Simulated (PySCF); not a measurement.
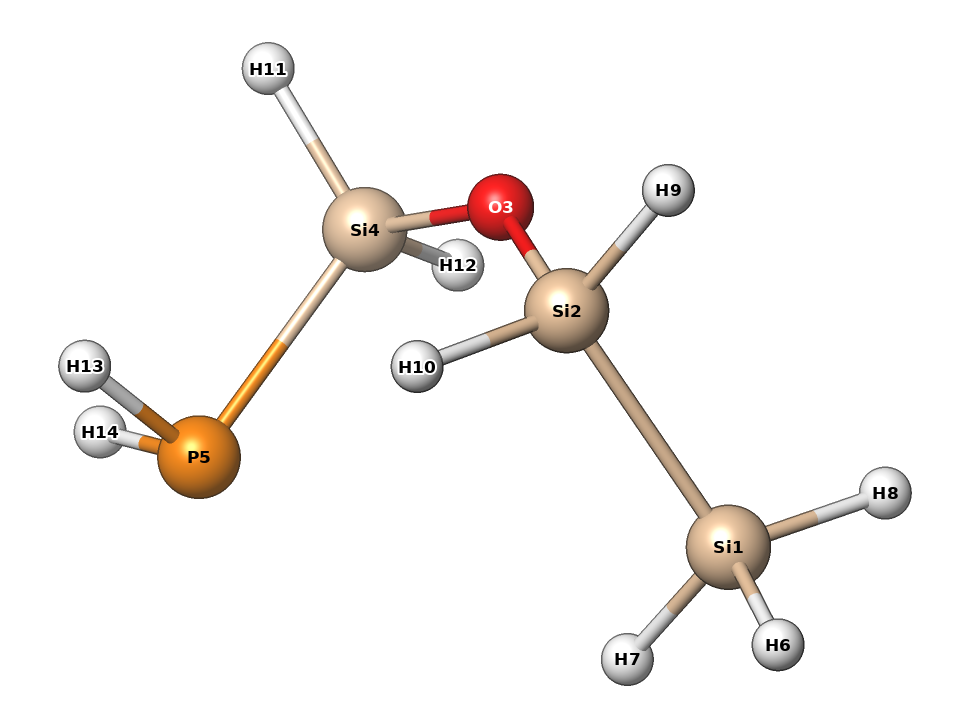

The computed structure is the end point of a PBE0-D3(BJ)/def2-SVP optimisation. No frequency run is at hand to confirm it as a minimum. Properties computed with delta-SCF UKS PBE, pcX-2 on the ionised atom, pcseg-1 elsewhere, spin-free X2C (PySCF 2.14.0).

Give the core-electron binding energies (to vacuum; p and d levels without spin–orbit splitting) of Si1 1s, Si1 2p, Si2 1s, Si2 2p, O3 1s, Si4 1s, Si4 2p, P5 1s, P5 2p.

```
atom  level  binding energy (eV)
 Si1     1s               1842.8
 Si1     2p                106.0
 Si2     1s               1843.7
 Si2     2p                106.7
  O3     1s                536.7
 Si4     1s               1843.9
 Si4     2p                106.9
  P5     1s               2146.2
  P5     2p                135.9
```

Cost: the PySCF run behind this (14 atoms in its input) took 40 s of wall time on one thread of Arm Neoverse V1, with a peak memory of 0.59 GiB. The host was shared with other jobs, which can slow a run.
